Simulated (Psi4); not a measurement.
# Frequency calculation of SbH₂Cl (part 1 of 2)

- system: SbH₂Cl, SMILES [Cl][SbH2]
- method: SVWN-RPA/def2-SVP, RKS (Psi4 1.11)

The run did not end well. The geometry was optimised with SVWN-RPA/def2-SVP.

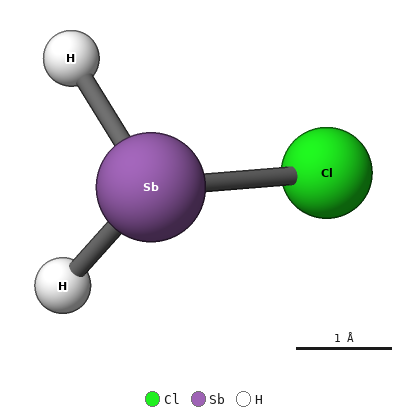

**Figure 1.** The input geometry (ball-and-stick view, seen at a tilt). Sticks mark near contacts.

**Outcome**

| quantity | value |
| --- | --- |
| outcome | ended with an error |
| hardware | 1 thread of Intel Xeon @ 2.90GHz (Ice Lake), 16 GiB of memory available, shared host |
| wall time | 5.4 s |
| peak memory | 0.28 GiB |

**Diagnosis**

The run ended with an error: “Engine::lmax_exceeded -- angular momentum limit exceeded”

**The input (job.in)**
```
memory 1600 MB

molecule {
  0 1
  Cl
  Sb 1 2.369238
  H 2 1.731574 1 94.92225
  H 2 1.731574 3 88.65395 1 94.82586
  units angstrom
}

set {
  t 600.0
  rotational_symmetry_number 1
}

frequencies("svwn/def2-SVP")
print_variables()
```

Launched with:
```bash
psi4 -n 1 job.in job.out
```

**Log**
```
Psi4 1.11 release

gradient() will perform analytic gradient computation.

   => Loading Basis Set <=

    Name: DEF2-SVP
    Role: ORBITAL
    Keyword: BASIS

    !!!  WARNING: ECP capability is in beta. Please check occupations closely.  !!!

         ---------------------------------------------------------
                                   SCF
                              RKS Reference
                        1 Threads,   1525 MiB Core
         ---------------------------------------------------------

  ==> Geometry <==

    Molecular point group: c1
    Full point group: C1

    Geometry (in Angstrom), charge = 0, multiplicity = 1:

       Center              X                  Y                   Z               Mass
    ------------   -----------------  -----------------  -----------------  -----------------
         CL           0.011010677320     0.011191058005    -1.846399766538    34.968852682000
         SB           0.011010677320     0.011191058005     0.522838233462   120.903812000000
         H            0.011010677320    -1.713996984734     0.671413920120     1.007825032230
         H           -1.713948745875    -0.016839198268     0.671424270959     1.007825032230

  Running in c1 symmetry.

  Rotational constants: A =      2.83714  B =      0.10796  C =      0.10793 [cm^-1]
  Rotational constants: A =  85055.37384  B =   3236.62736  C =   3235.79609 [MHz]
  Nuclear repulsion =  107.502499819222720

  Charge       = 0
  Multiplicity = 1
  Electrons    = 42
  Nalpha       = 21
  Nbeta        = 21

  ==> Algorithm <==

  SCF Algorithm Type is DF.
  DIIS enabled.
  MOM disabled.
  Fractional occupation disabled.
  Guess Type is SAD.
  Energy threshold   = 1.00e-08
  Density threshold  = 1.00e-08
  Integral threshold = 1.00e-12

  ==> Primary Basis <==

  Basis Set: DEF2-SVP
    Blend: DEF2-SVP
    Number of shells: 24
    Number of basis functions: 54
    Number of Cartesian functions: 57
    Spherical Harmonics?: true
    Max angular momentum: 2

  Core potential: DEF2-SVP
    Number of shells: 4
    Number of ECP primitives: 18
    Number of ECP core electrons: 28
    Max angular momentum: 3

  ==> DFT Potential <==

   => LibXC <=

    Version 7.1.2

   => Composite Functional: SVWN <=

    Slater exchange
    Vosko, Wilk & Nusair (VWN5_RPA)

    Deriv               =              1
    GGA                 =          FALSE
    Meta                =          FALSE

    Exchange Hybrid     =          FALSE
    MP2 Hybrid          =          FALSE

   => Exchange Functionals <=

    1.0000         XC_LDA_X

   => Correlation Functionals <=

    1.0000   XC_LDA_C_VWN_RPA

   => LibXC Density Thresholds  <==

    XC_LDA_C_VWN_RPA:  1.00E-15
    XC_LDA_X:  1.00E-15

   => Molecular Quadrature <=

    Radial Scheme          =       TREUTLER
    Pruning Scheme         =           NONE
    Nuclear Scheme         =       TREUTLER

    Blocking Scheme        =         OCTREE
    BS radius alpha        =              1
    Pruning alpha          =              1
    Radial Points          =             75
    Spherical Points       =            302
    Total Points           =          85362
    Total Blocks           =            706
    Max Points             =            254
    Max Functions          =             54
    Weights Tolerance      =       1.00E-15

   => Loading Basis Set <=

    Name: (DEF2-SVP AUX)
    Role: JKFIT
    Keyword: DF_BASIS_SCF

  ==> Integral Setup <==

  DFHelper Memory: AOs need 0.010 GiB; user supplied 1.089 GiB.
  SCF_SUBTYPE=INCORE selected. In-core MEM_DF algorithm will be used.
  Using in-core AOs.

  ==> MemDFJK: Density-Fitted J/K Matrices <==

    J tasked:                   Yes
    K tasked:                    No
    wK tasked:                   No
    Memory [MiB]:              1115
    Algorithm:                 Core
    Schwarz Cutoff:           1E-12
    Mask sparsity (%):       0.5487
    Fitting Condition:        1E-10

   => Auxiliary Basis Set <=

  Basis Set: (DEF2-SVP AUX)
    Blend: DEF2-UNIVERSAL-JKFIT
    Number of shells: 96
    Number of basis functions: 382
    Number of Cartesian functions: 504
    Spherical Harmonics?: true
    Max angular momentum: 5

  Cached 100.0% of DFT collocation blocks in 0.029 [GiB].

  Minimum eigenvalue in the overlap matrix is 1.5769395979E-02.
  Reciprocal condition number of the overlap matrix is 4.2037586564E-03.
    Using symmetric orthogonalization.

  ==> Pre-Iterations <==

  SCF Guess: Superposition of Atomic Densities via on-the-fly atomic UHF (no occupation information).

   -------------------------
    Irrep   Nso     Nmo
   -------------------------
     A         54      54
   -------------------------
    Total      54      54
   -------------------------

  ==> Iterations <==

                           Total Energy        Delta E     RMS |[F,P]|

   @DF-RKS iter SAD:  -698.82050024922978   -6.98821e+02   0.00000e+00
   @DF-RKS iter   1:  -700.37509674989769   -1.55460e+00   7.71926e-03 ADIIS/DIIS
   @DF-RKS iter   2:  -700.36598569353009    9.11106e-03   8.42049e-03 ADIIS/DIIS
   @DF-RKS iter   3:  -700.47898071338079   -1.12995e-01   1.57511e-03 ADIIS/DIIS
   @DF-RKS iter   4:  -700.48305282191427   -4.07211e-03   4.73771e-04 ADIIS/DIIS
   @DF-RKS iter   5:  -700.48345999049172   -4.07169e-04   1.93989e-04 ADIIS/DIIS
   @DF-RKS iter   6:  -700.48355707296014   -9.70825e-05   2.55649e-05 DIIS
   @DF-RKS iter   7:  -700.48355858467596   -1.51172e-06   6.17908e-06 DIIS
   @DF-RKS iter   8:  -700.48355866132317   -7.66472e-08   6.18228e-07 DIIS
   @DF-RKS iter   9:  -700.48355866214399   -8.20819e-10   1.94818e-07 DIIS
   @DF-RKS iter  10:  -700.48355866223903   -9.50422e-11   1.65395e-08 DIIS
   @DF-RKS iter  11:  -700.48355866223994   -9.09495e-13   2.83222e-09 DIIS
  Energy and wave function converged.

  ==> Post-Iterations <==

   Electrons on quadrature grid:
      Ntotal   =   41.9999995943 ; deviation = -4.057e-07

    Orbital Energies [Eh]
    ---------------------

    Doubly Occupied:

       1A   -100.272741     2A     -9.134633     3A     -7.000631
       4A     -6.990810     5A     -6.990347     6A     -5.524324
       7A     -3.800300     8A     -3.794704     9A     -3.790667
      10A     -1.251784    11A     -1.248987    12A     -1.245593
      13A     -1.242930    14A     -1.240309    15A     -0.742552
      16A     -0.555992    17A     -0.357648    18A     -0.345622
      19A     -0.308537    20A     -0.277664    21A     -0.255738

    Virtual:

      22A     -0.110508    23A     -0.061609    24A     -0.024404
      25A      0.188208    26A      0.196910    27A      0.197283
      28A      0.228162    29A      0.250249    30A      0.253983
      31A      0.267289    32A      0.376025    33A      0.396070
      34A      0.507289    35A      0.571280    36A      0.617253
      37A      0.722170    38A      0.726655    39A      0.727943
      40A      0.735233    41A      0.785654    42A      0.875013
      43A      0.881016    44A      1.124743    45A      1.317775
      46A      1.385224    47A      1.488497    48A      1.536763
      49A      1.769988    50A      1.779355    51A     18.067274
      52A     18.182328    53A     18.240004    54A     54.114025

    Final Occupation by Irrep:
              A
    DOCC [    21 ]
    NA   [    21 ]
    NB   [    21 ]

  @DF-RKS Final Energy:  -700.48355866223994

   => Energetics <=

    Nuclear Repulsion Energy =            107.5024998192227201
    One-Electron Energy =               -1270.7815606388430751
    Two-Electron Energy =                 510.0870324051596185
    DFT Exchange-Correlation Energy =     -47.2915302477791570
    Empirical Dispersion Energy =           0.0000000000000000
    VV10 Nonlocal Energy =                  0.0000000000000000
    Total Energy =                       -700.4835586622399433

Computation Completed

Properties will be evaluated at   0.000000,   0.000000,   0.000000 [a0]

Properties computed using the SCF density matrix

 Multipole Moments:

 ------------------------------------------------------------------------------------
     Multipole            Electronic (a.u.)      Nuclear  (a.u.)        Total (a.u.)
 ------------------------------------------------------------------------------------

 L = 1.  Multiply by 2.5417464519 to convert [e a0] to [Debye]
 Dipole X            :          2.3917363           -2.3858000            0.0059363
 Dipole Y            :          2.4309189           -2.4248850            0.0060339
 Dipole Z            :         34.9423117          -34.0541469            0.8881648
 Magnitude           :                                                    0.8882051

 ------------------------------------------------------------------------------------

	total time  =          2 seconds =       0.03 minutes

         ------------------------------------------------------------
                                   SCF GRAD
         ------------------------------------------------------------

  ==> Geometry <==

    Molecular point group: c1
    Full point group: C1

    Geometry (in Angstrom), charge = 0, multiplicity = 1:

       Center              X                  Y                   Z               Mass
    ------------   -----------------  -----------------  -----------------  -----------------
         CL           0.011010677320     0.011191058005    -1.846399766538    34.968852682000
         SB           0.011010677320     0.011191058005     0.522838233462   120.903812000000
         H            0.011010677320    -1.713996984734     0.671413920120     1.007825032230
         H           -1.713948745875    -0.016839198268     0.671424270959     1.007825032230

  Nuclear repulsion =  107.502499819222720

  ==> Basis Set <==

  Basis Set: DEF2-SVP
    Blend: DEF2-SVP
    Number of shells: 24
    Number of basis functions: 54
    Number of Cartesian functions: 57
    Spherical Harmonics?: true
    Max angular momentum: 2

  Core potential: DEF2-SVP
    Number of shells: 4
    Number of ECP primitives: 18
    Number of ECP core electrons: 28
    Max angular momentum: 3

  ==> DFJKGrad: Density-Fitted SCF Gradients <==

    Gradient:                    1
    J tasked:                  Yes
    K tasked:                   No
    wK tasked:                  No
    Integrals threads:           1
    Memory [MiB]:             1144
    Schwarz Cutoff:          1E-12
    Fitting Condition:       1E-10

   => Auxiliary Basis Set <=

  Basis Set: (DEF2-SVP AUX)
    Blend: DEF2-UNIVERSAL-JKFIT
    Number of shells: 96
    Number of basis functions: 382
    Number of Cartesian functions: 504
    Spherical Harmonics?: true
    Max angular momentum: 5

  ==> DFT Potential <==

   => LibXC <=

    Version 7.1.2

   => Composite Functional: SVWN <=

    Slater exchange
    Vosko, Wilk & Nusair (VWN5_RPA)

    Deriv               =              1
    GGA                 =          FALSE
    Meta                =          FALSE

    Exchange Hybrid     =          FALSE
    MP2 Hybrid          =          FALSE

   => Exchange Functionals <=

    1.0000         XC_LDA_X

   => Correlation Functionals <=

    1.0000   XC_LDA_C_VWN_RPA

   => LibXC Density Thresholds  <==

    XC_LDA_C_VWN_RPA:  1.00E-15
    XC_LDA_X:  1.00E-15

   => Molecular Quadrature <=

    Radial Scheme          =       TREUTLER
    Pruning Scheme         =           NONE
    Nuclear Scheme         =       TREUTLER

    Blocking Scheme        =         OCTREE
    BS radius alpha        =              1
    Pruning alpha          =              1
    Radial Points          =             75
    Spherical Points       =            302
    Total Points           =          85362
    Total Blocks           =            706
    Max Points             =            254
    Max Functions          =             54
    Weights Tolerance      =       1.00E-15
```
